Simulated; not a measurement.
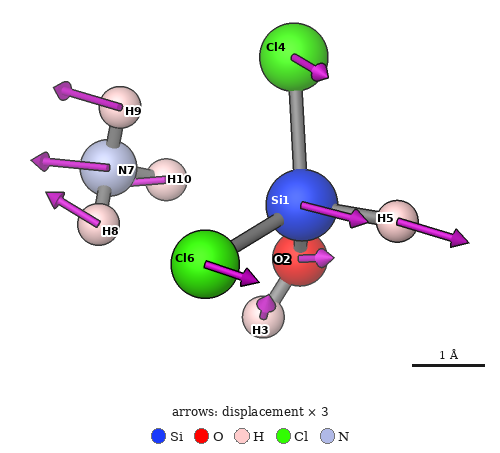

A relaxation of SiNH5OCl2. The starting structure is drawn; purple arrows show the displacements, magnified 3 times. The two geometries are superimposed by the best rigid fit.

The picture is a ball-and-stick view, seen from a free direction.

The run was meant to prepare an end point of a later path (reaction) calculation, from a guessed geometry; whether the relaxed structure still is that end point isn't judged here.

Computed with RKS B3LYP/def2-SVP. Settings: no spin polarisation; force threshold 0.03 eV/Å; at most 50 steps.

> What happened in the run?

Over 8 accepted moves (9 points after the start) the energy falls by 0.275 eV. The largest force component goes from 0.83 to 0.03 eV/Å. The line search rejected the trial step at point 7 of the run, counted from 0. The atom that moves furthest after the best rigid fit is H9 (0.46 Å). By element the largest moves are H 0.46 Å, N 0.43 Å, Si 0.35 Å, Cl 0.29 Å, O 0.21 Å. Near-neighbour distances that change, for instance: Si1–O2 1.666 → 1.649 Å, N7–H10 1.033 → 1.022 Å, N7–H8 1.013 → 1.022 Å, Si1–Cl4 2.068 → 2.061 Å. Among the angles between lasting bonds that change: H8–N7–H10 110.8° → 105.9°, H8–N7–H9 109.8° → 105.0°, H9–N7–H10 109.4° → 104.7°.

Limits of the set-up: the start holds two separate molecules, 2.2 Å apart at their closest, whose relative position is a soft coordinate and is computed without a dispersion correction.

The B3LYP/def2-SVP relaxation behind this (10 atoms in its input) took 33 s (wall time) on 2 threads of Arm Neoverse V1, with a peak memory of 0.25 GiB. The command was `dft run input.yaml --threads 2 --pin off --max-ram 3072MiB --backend cpu --events-out ev --progress --plain --runs-dir out`. The host was shared, so the time is rough. The program was a development build.
